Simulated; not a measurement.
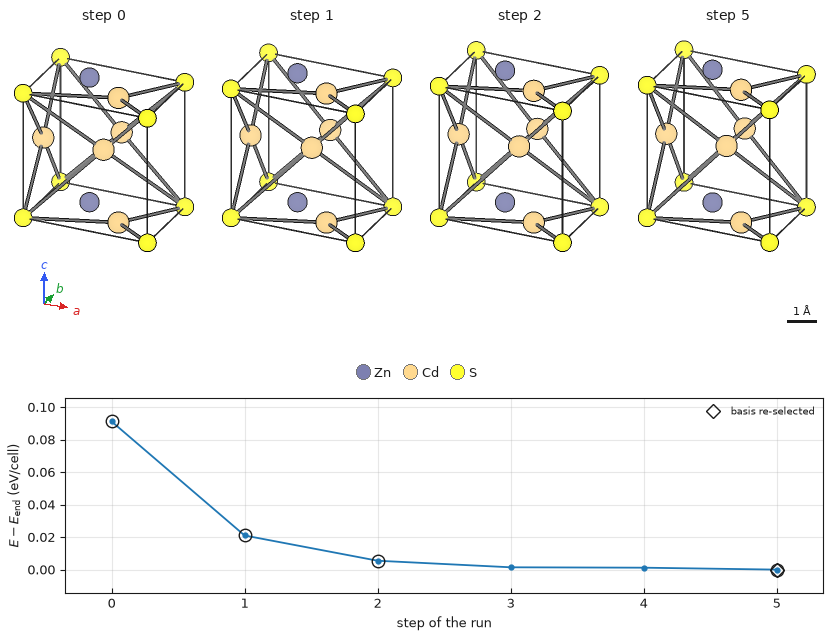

Frames of a relaxation of solid ZnCd₄S (a generated structure, set up in P-6m2), marked on the history of the run. A ball-and-stick model of the cell of the calculation, seen slightly off an axis.

Theory: DFT PBE, scalar-relativistic, plane waves, PAW.

Input file:
```yaml
crystal:
  lattice:
    - [5.94490792, 0.0, 0.0]
    - [-2.97245396, 5.14844128, 0.0]
    - [0.0, 0.0, 4.48157057]
  atoms:
    - { symbol: Zn, position: [0.33333333, 0.66666667, 0.0] }
    - { symbol: Cd, position: [0.66666667, 0.33333333, 0.0] }
    - { symbol: Cd, position: [0.010165, 0.5050825, 0.5] }
    - { symbol: Cd, position: [0.4949175, 0.5050825, 0.5] }
    - { symbol: Cd, position: [0.4949175, 0.989835, 0.5] }
    - { symbol: S, position: [0.0, 0.0, 0.0] }
basis:
  ecutwfc: 420
kpoints:
  mp_grid: { grid: [6, 6, 8] }
hamiltonian:
  xc: pbe
scf:
  occupations: { method: gaussian, width: 0.1 }
output:
  forces: true
  stress: true
  eigenvalues: true
  write_density: true
  write_potential: true
  elf: true
  volumetric_format: npy
relax:
  adjacent_minimum: "off"
  f_tol: 0.01
  max_steps: 80
  cell: { stress_tol: 0.05 }
```

Command:
```bash
dft run input.yaml --threads 1 --pin off --max-ram 2560MiB --backend cpu --events-out ev --progress --plain --runs-dir out
```

### Describe the path.

The largest moves relative to the cell, 0.025 Å, are those of Cd3, Cd4 and Cd5. Cd3 goes along [−2 −1 0]. S and Zn stay in place. The volume changes by +3.4 %, with a = b 5.945 → 5.858 Å (−1.5 %), c 4.482 → 4.772 Å (+6.5 %). Near-neighbour distances that change, for instance: Cd2–Cd3 2.855 → 2.940 Å, Cd3–S6 3.723 → 3.778 Å, Cd2–S6 3.432 → 3.382 Å. The space group stays P-6m2 (No. 187). After 4 accepted moves (5 points after the start) the energy has fallen by 91.2 meV per cell of the calculation. Largest force component: 0.18 eV/Å at the start, 0.00098 eV/Å at the end. The pressure goes from 1.85 to −0.02 GPa. At 1 point the geometry stayed and the basis and grid were re-selected for the new cell (energy shift of 1.2 meV per cell of the calculation at most each time). Energy changes below include the shifts from bases selected anew. From step 0 to 1: Cd atoms move most (0.03 Å), volume +3.5 %, energy −70.2 meV per cell of the calculation. From step 1 to 2: volume +0.6 %, energy −15.5 meV per cell of the calculation. From step 2 to 5: volume −0.7 %, energy −5.5 meV per cell of the calculation.

```tsv
step	E − E(0), meV/atom	largest force component, eV/Å	pressure, GPa	volume, Å³/atom	note
0	0.00	0.1832	1.85	22.861	
1	-11.69	0.1004	0.08	23.669	
2	-14.28	0.0744	-0.26	23.808	
3	-14.96	0.0155	-0.08	23.663	
4	-15.00	0.0010	-0.02	23.634	
5	-15.19	0.0010	-0.02	23.634	same geometry, new basis
```

Time and hardware: the PBE cell relaxation behind this (6 atoms in its input) took 3.8 min (wall time) on one thread of Arm Neoverse V1, with a peak memory of 0.52 GiB. The host was shared, so the time is rough. The program was a development build.
